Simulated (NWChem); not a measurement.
**Energy and gradient calculation of SiH₃Cl**

- system: SiH₃Cl, SMILES [H][Si]([H])([H])Cl
- method: MP2/6-311G**, RHF (NWChem 7.3.0)

The geometry comes from this level: GFN2-xTB.

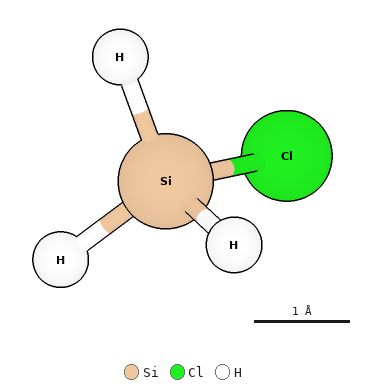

*The input geometry (ball-and-stick view, seen at a tilt).*

**Key numbers**

```json
{"quantity": "outcome", "value": "converged"}
{"quantity": "total energy", "value": "−750.475014 hartree"}
{"quantity": "SCF energy", "value": "−750.232334 hartree"}
{"quantity": "correlation energy", "value": "−0.242680 hartree"}
{"quantity": "basis functions", "value": "70"}
{"quantity": "largest force", "value": "1.012 eV/Å"}
{"quantity": "HOMO of the SCF reference", "value": "−12.35 eV"}
{"quantity": "LUMO of the SCF reference", "value": "2.91 eV"}
{"quantity": "hardware", "value": "1 thread of Intel Xeon (Emerald Rapids), 16 GiB of memory available, shared host"}
{"quantity": "wall time", "value": "13 s"}
{"quantity": "peak memory", "value": "0.15 GiB"}
```

**The input**
```python
from ase.io import read
from ase.calculators.nwchem import NWChem

system = read('clh3si.xyz')

calc = NWChem(
    label='clh3si',
    theory='mp2',
    memory='2200 mb',
    basis='6-311G**',
    basispar='spherical bse',
    scf={'nopen': '0', 'rhf': None, 'thresh': '1e-08', 'maxiter': '80'},
    mp2={'freeze': 'core 10', 'tight': None},
)
system.calc = calc

forces = system.get_forces()
print(f"energy = {system.get_potential_energy():.6f} eV")
print("forces (eV/A):")
for s, f in zip(system.symbols, forces):
    print(f"{s:2s} {f[0]:10.5f} {f[1]:10.5f} {f[2]:10.5f}")
```

**File clh3si.xyz**
```
5
SiClH3
Si     0.000290     0.001940    -0.129410
Cl     0.010690    -0.020840     1.880630
H      1.382330     0.011210    -0.594910
H     -0.700750     1.203700    -0.566480
H     -0.692550    -1.196020    -0.589840
```

**File clh3si.nwi**
```
title "clh3si"

permanent_dir clh3si

scratch_dir clh3si

start clh3si

geometry units angstrom nocenter noautosym noautoz
  Si 2.9000000000000000e-04 1.9400000000000001e-03 -1.2941000000000000e-01
  Cl 1.0690000000000000e-02 -2.0840000000000001e-02 1.8806300000000000e+00
  H  1.3823300000000001e+00 1.1209999999999999e-02 -5.9491000000000005e-01
  H  -7.0074999999999998e-01 1.2037000000000000e+00 -5.6647999999999998e-01
  H  -6.9255000000000000e-01 -1.1960200000000001e+00 -5.8984000000000003e-01
end

memory 2200 mb

basis spherical bse noprint
   * library 6-311G**
end

scf
  nopen 0
  rhf
  thresh 1e-08
  maxiter 80
end
mp2
  freeze core 10
  tight
end

task mp2 gradient
```

Command:
```bash
export ASE_NWCHEM_COMMAND="nwchem PREFIX.nwi > PREFIX.nwo"
python run.py
```

**The program's output**
```
energy = -20421.465311 eV
forces (eV/A):
Si   -0.02005   -0.00247   -0.67013
Cl    0.01440   -0.00648    1.01168
H     0.20286    0.00283   -0.10850
H    -0.09986    0.17843   -0.11169
H    -0.09734   -0.17232   -0.12136
```

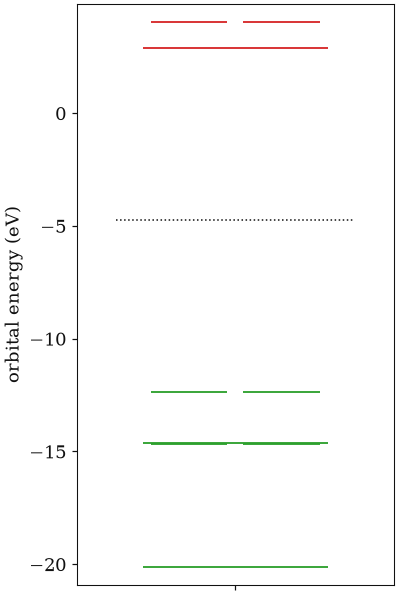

*Orbital energies near the frontier (SCF reference); the dotted line parts filled from empty levels, and levels within 0.02 eV of each other stand side by side.*

Highest filled −12.35 eV, lowest empty 2.91 eV, 15.26 eV apart.
